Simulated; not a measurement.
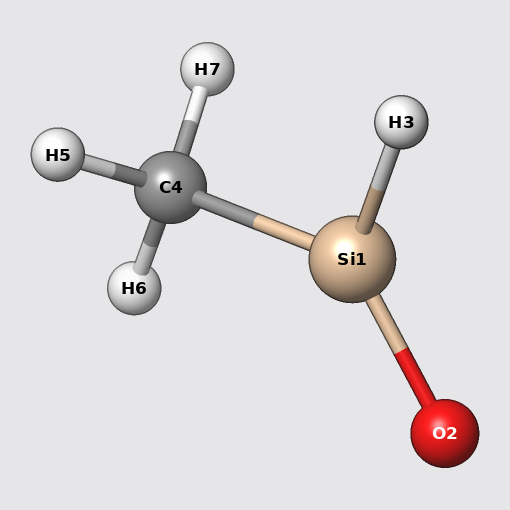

The atoms are numbered. The computed structure is the end point of a PBE0-D4/def2-TZVP optimisation.

What are the angles O2–Si1–H3, O2–Si1–C4, H3–Si1–C4, Si1–C4–H6, Si1–C4–H5, H5–C4–H7, H5–C4–H6?

| angle | degrees |
| --- | --- |
| O2–Si1–H3 | 122.3 |
| O2–Si1–C4 | 126.5 |
| H3–Si1–C4 | 111.3 |
| Si1–C4–H6 | 111.3 |
| Si1–C4–H5 | 109.8 |
| H5–C4–H7 | 107.0 |
| H5–C4–H6 | 109.5 |

Time and hardware: the PBE0-D4/def2-TZVP relaxation behind this (7 atoms in its input) needed 10 s of wall time on 4 threads of Arm Neoverse V2. The host was shared, and the program was a development build.
